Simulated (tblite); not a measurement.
## Run report: C3H8N (charge −1), frequency calculation

The run: frequency calculation of C3H8N, charge −1. Method and program: GFN2-xTB harmonic vibrations, gas phase (tblite 0.8.0).

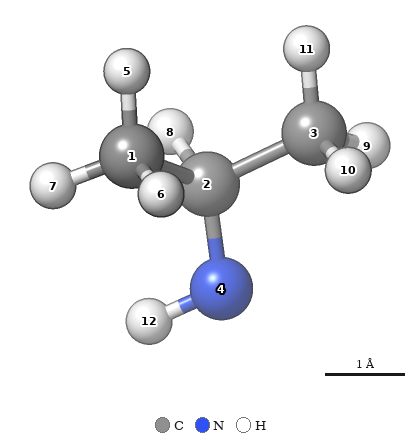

**Figure 1.** The structure as given in the input (ball-and-stick view, seen at a tilt; atoms are numbered from 1 in the order of the input). Bond lengths as drawn: C–C 1.54 to 1.60 Å, C–H 1.09 to 1.19 Å, C–N 1.37 Å and H–N 1.04 Å.

## Input file
```
{"job": {"kind": "ir", "xc": "GFN2-xTB", "basis": "xTB"}, "charge": -1, "multiplicity": 1}
C     -0.642596     1.211886     0.390493
C     -0.109938    -0.102852    -0.353297
C      1.311589    -0.362686     0.179469
N     -0.865104    -1.241991    -0.218582
H      0.034152     2.062376     0.257504
H     -0.747990     1.004373     1.455519
H     -1.622627     1.482954    -0.004650
H      0.048014     0.307650    -1.456888
H      1.744635    -1.212069    -0.345151
H      1.258221    -0.609095     1.238681
H      1.959633     0.507985     0.045091
H     -1.811283    -1.053965    -0.595749
```

The first line tells a small driver script what to run in tblite; the rest is the geometry in Å.

Hardware: 1 CPU thread, shared host.

Command:
```bash
OMP_NUM_THREADS=1 python <driver script> task.json out
```

## Log
```
mode    cm-1     km/mol
  1     170.3      2.90
  2     215.7      2.08
  3     327.0     45.72
  4     380.3     35.98
  5     407.1     78.55
  6     477.5      5.72
  7     701.9     52.44
  8     862.2      5.10
  9     903.8     41.75
 10     940.2    116.85
 11    1008.1     40.37
 12    1080.0     62.17
 13    1160.3    430.67
 14    1220.9     98.19
 15    1310.2    118.74
 16    1332.9      2.65
 17    1367.9     12.40
 18    1411.0     49.04
 19    1495.8      3.43
 20    1511.1      5.98
 21    1514.3      0.41
 22    1524.2      8.18
 23    1788.6    776.77
 24    2894.6    123.92
 25    2929.9    239.50
 26    2973.4    101.79
 27    2985.1     53.91
 28    3000.4    136.58
 29    3013.4     62.03
 30    3078.7    401.51
ZPE 263.100  H(298)-E 280.454  G(298)-E 190.653 kJ/mol  S 301.19 J/(mol K)
```

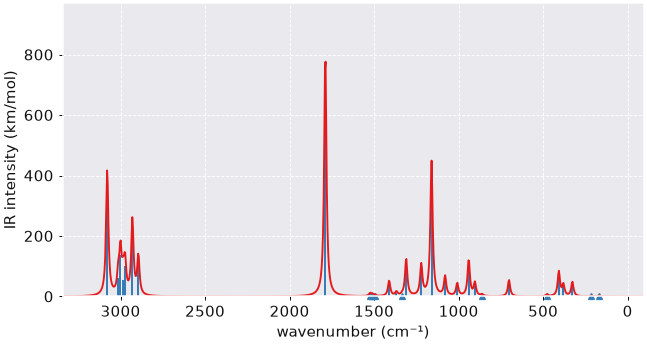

**Figure 2.** Harmonic infrared spectrum, unscaled: sticks (degenerate modes added up, dark ones marked on the axis) with a Lorentzian envelope of 16 cm⁻¹ full width, scaled to the tallest stick. 30 modes from 170 to 3079 cm⁻¹, none imaginary. The strongest line is at 1789 cm⁻¹ (777 km/mol).

## Summary

- outcome: converged
- total energy: −367.9631 eV
- zero-point energy: 62.8820 kcal/mol
- peak memory: 0.49 GiB

Time and hardware: the GFN2-xTB harmonic vibrations run behind this (12 atoms in its input) took 0.18 s (wall time) on one thread of Intel Xeon Platinum 8488C. The machine was shared, so the time is rough.
